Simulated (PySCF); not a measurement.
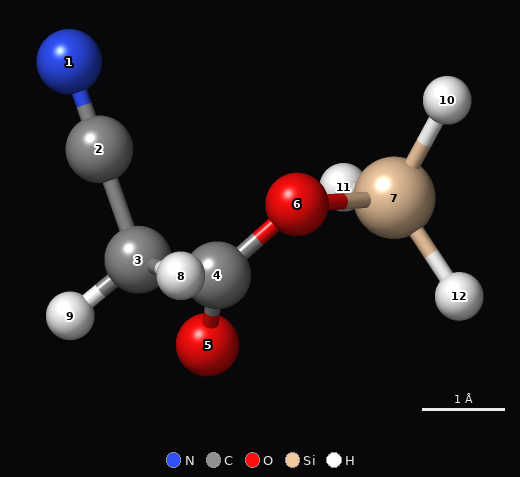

**Figure 1.** The structure as given in the input (ball-and-stick view, seen at a tilt; atoms are numbered from 1 in the order of the input).

Excited-state calculation of C₃H₅NO₂Si

C₃H₅NO₂Si, SMILES N#CCC(=O)O[SiH3], computed with TDA PBE0/6-31G, vertical, gas phase, core orbitals frozen in the response (PySCF 2.14.0).

The run did not end well. The geometry comes from this level: GFN2-xTB.

### Input
```
{"job": {"kind": "uv", "xc": "PBE0", "basis": "6-31G", "nstates": 1, "ntriplets": 0, "tda": true, "scf": {"guess": "1e", "max_cycle": 96}, "max_iter": 3}, "charge": 0, "multiplicity": 1}
N     -2.062984     1.505639     1.806776
C     -1.937091     0.752477     0.957605
C     -1.758248    -0.186630    -0.119483
C     -0.326276    -0.101429    -0.646112
O     -0.057213     0.082068    -1.799358
O      0.567636    -0.257437     0.304084
Si     2.218582    -0.164827     0.053595
H     -1.932687    -1.197582     0.259932
H     -2.457645     0.030754    -0.929913
H      2.621337    -0.270896     1.446380
H      2.526086     1.108644    -0.581785
H      2.599700    -1.301466    -0.777746
```

The first line tells a small driver script what to run in PySCF; the rest is the geometry in Å.

Command:
```bash
OMP_NUM_THREADS=1 python <driver script> task.json out
```

### Log
```
final grid: 105824 points
cycle   1  E = -516.3980503608  dE =  4.178e+01  |g| = 6.790e+00  |ddm| = 4.488e+01
cycle   2  E = -534.3210342368  dE = -1.792e+01  |g| = 7.207e+00  |ddm| = 4.456e+01
cycle   3  E = -595.6751063532  dE = -6.135e+01  |g| = 5.748e+00  |ddm| = 2.678e+01
cycle   4  E = -605.9573456607  dE = -1.028e+01  |g| = 3.638e+00  |ddm| = 1.174e+01
cycle   5  E = -610.4476440004  dE = -4.490e+00  |g| = 1.957e+00  |ddm| = 3.931e+00
cycle   6  E = -606.7149303049  dE =  3.733e+00  |g| = 2.930e+00  |ddm| = 3.985e+00
cycle   7  E = -611.1683262955  dE = -4.453e+00  |g| = 9.547e-01  |ddm| = 3.501e+00
cycle   8  E = -611.2967538585  dE = -1.284e-01  |g| = 5.435e-01  |ddm| = 7.685e-01
cycle   9  E = -611.3381672759  dE = -4.141e-02  |g| = 3.524e-01  |ddm| = 4.439e-01
cycle  10  E = -611.3529615339  dE = -1.479e-02  |g| = 2.545e-01  |ddm| = 2.686e-01
cycle  11  E = -611.3680441564  dE = -1.508e-02  |g| = 3.232e-02  |ddm| = 2.734e-01
cycle  12  E = -611.3682885374  dE = -2.444e-04  |g| = 6.097e-03  |ddm| = 3.568e-02
cycle  13  E = -611.3682972402  dE = -8.703e-06  |g| = 1.288e-03  |ddm| = 7.260e-03
cycle  14  E = -611.3682976692  dE = -4.291e-07  |g| = 3.026e-04  |ddm| = 2.077e-03
cycle  15  E = -611.3682976930  dE = -2.378e-08  |g| = 4.342e-05  |ddm| = 5.167e-04
cycle  16  E = -611.3682976935  dE = -5.210e-10  |g| = 7.685e-06  |ddm| = 8.073e-05
converged SCF energy = -611.3682976935

Static polarisability (au): isotropic 54.711, principal 44.295 55.114 64.724

Singlet excitations
state   eV       nm        f      main configurations
  1   5.7757    214.7   0.00423   H->L 0.94
```

### Outcome

| quantity | value |
| --- | --- |
| outcome | not converged |
| total energy | −611.368298 hartree |
| HOMO | −8.54 eV |
| LUMO | −0.50 eV |
| dipole moment | 3.22 D |
| mean polarisability | 54.71 a.u. |
| lowest excitation | 5.78 eV |
| hardware | 1 CPU thread, shared host |
| wall time | 9.7 s |
| peak memory | 0.5 GiB |

Some settings of this run were drawn to be unusual or wrong. The run did not converge. At least one of its steps failed, so the values that rest on that step are not results. Checks after the run noted: response equations did not converge.

Hardware: one thread of Arm Neoverse N1. The machine was shared with other jobs.
